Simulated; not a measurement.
# HfZrSe4: what a guessed cell relaxes into

The task: take a trial cell of HfZrSe4 to zero force and stress.

Computed with an electronic-structure code (DFT PBE, scalar-relativistic, plane waves, PAW, unless a step's input says otherwise).

## (1) The structure to begin with

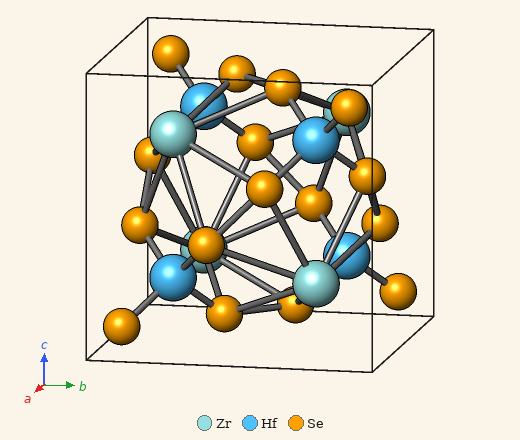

The starting structure, seen slightly off an axis (zirconium light teal, hafnium blue, selenium orange). The cell drawn here is the conventional one.

Structure file:

```
Zr Hf Se
1.0
     0.00000    4.14816    4.14816
     4.14816    0.00000    4.14816
     4.14816    4.14816    0.00000
Zr Hf Se
1 1 4
Direct
  0.75000 0.75000 0.75000
  0.25000 0.25000 0.25000
  0.10214 0.10214 0.10214
  0.10214 0.10214 0.69359
  0.10214 0.69359 0.10214
  0.69359 0.10214 0.10214
```

Recipe of the guess: random cell by space group and Wyckoff sites (F-43m, No. 216). The dimensions are guesses.

## (2) A first look at the guess

input.yaml

```yaml
crystal:
  lattice:
    - [0.0, 4.14816161, 4.14816161]
    - [4.14816161, 0.0, 4.14816161]
    - [4.14816161, 4.14816161, 0.0]
  atoms:
    - { symbol: Zr, position: [0.75, 0.75, 0.75] }
    - { symbol: Hf, position: [0.25, 0.25, 0.25] }
    - { symbol: Se, position: [0.10213737, 0.10213737, 0.10213737] }
    - { symbol: Se, position: [0.10213737, 0.10213737, 0.69358789] }
    - { symbol: Se, position: [0.10213737, 0.69358789, 0.10213737] }
    - { symbol: Se, position: [0.69358789, 0.10213737, 0.10213737] }
basis:
  ecutwfc: 420
kpoints:
  mp_grid: { grid: [4, 4, 4] }
hamiltonian:
  xc: pbe
scf:
  occupations: { method: gaussian, width: 0.1 }
  lower_state_search: "off"
output:
  forces: true
  stress: true
  eigenvalues: true
```

Started as:

```sh
dft run input.yaml --threads 1 --pin off --max-ram 2560MiB --backend cpu --events-out ev --progress --plain --runs-dir out
```

The program printed, cut to the lines that bear on the results:

```text
Warning: RAYON_NUM_THREADS=1 ignored (pool sized by the plan → 1); use --threads N
[...]
Pseudopotentials: kind: paw
Pseudopotential: Zr, paw, valence charge 12, recommended cutoff 420 eV (normal), Zr.paw
Pseudopotential: Hf, paw, valence charge 26, recommended cutoff 420 eV (normal), Hf.paw
Pseudopotential: Se, paw, valence charge 16, recommended cutoff 420 eV (normal), Se.paw
Functional definition: PBE
[...]
Crystal: 6 atoms, lattice volume = 142.757 Å³
Basis set: ecut = 420 eV, 2741 PW (Γ), exchange–correlation on 80×80×80 points (8 copies of the dense FFT grid, shifted against one another)
Bands: 62, of which v1, the nominal top of the filled ones, is band 51 counted from 1 (50 counted from 0)
[...]
SCF converged after 10 iterations
Free energy (F): -41769.337160 eV
[...]
E sigma→0 (E₀):  -41769.301505 eV
Entropy (-TS):   -0.071309 eV (-11.885 meV/atom)
Fermi energy:    11.947441 eV
[...]
--- Forces (eV/Å), atoms counted from 1 ---
  atom   1  Zr     0.00000000    -0.00000000     0.00000000
  atom   2  Hf    -0.00000000     0.00000000     0.00000000
  atom   3  Se    -1.04998088    -1.04998088    -1.04998088
  atom   4  Se     1.04998088     1.04998088    -1.04998088
  atom   5  Se     1.04998088    -1.04998088     1.04998088
  atom   6  Se    -1.04998088     1.04998088     1.04998088
[...]
--- Stress (GPa, compression-positive) ---
       44.149641       0.000000       0.000000
       -0.000000      44.149641      -0.000000
       -0.000000      -0.000000      44.149641
  P = ⅓ Tr σ = 44.1496 GPa (441.496 kbar)
--- Band table (eV; the first three rows and the last of 8) ---
[...]
```

Wall time 15 s (1 thread of Intel Xeon at 2.50GHz (Skylake/Cascade Lake), shared host); peak memory 0.44 GiB.

The probe gives pressure 44.1 GPa, largest force 1.82 eV/Å, gap on this mesh none (metal). A cheap, loose relaxation comes first.

(Continued in part 2 of 3.)
